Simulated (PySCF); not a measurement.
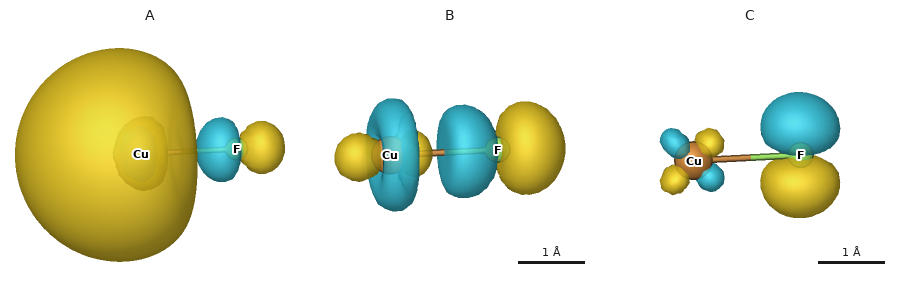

Figure 1: CuF (charge +1, doublet). Three frontier α-spin orbitals, each drawn at the value that holds 80 % of its norm (yellow and cyan are the two phases), in no order; of a degenerate pair one member is drawn.

The calculation used PBE0/def2-TZVPPD, non-relativistic Hamiltonian with scalar-relativistic core potentials where named, at a bond length of 1.694 Å (PySCF 2.14.0).

### Name the orbitals and rank them from lowest to highest energy.

Orbital B: σ, occupied in this spin, −18.77 eV; shared between the atoms (Cu 40 %, F 60 %).
Orbital C: π, occupied in this spin, −17.65 eV; mainly on F (85 %).
Orbital A: σ, empty in this spin, −10.76 eV; mainly on Cu (100 %).
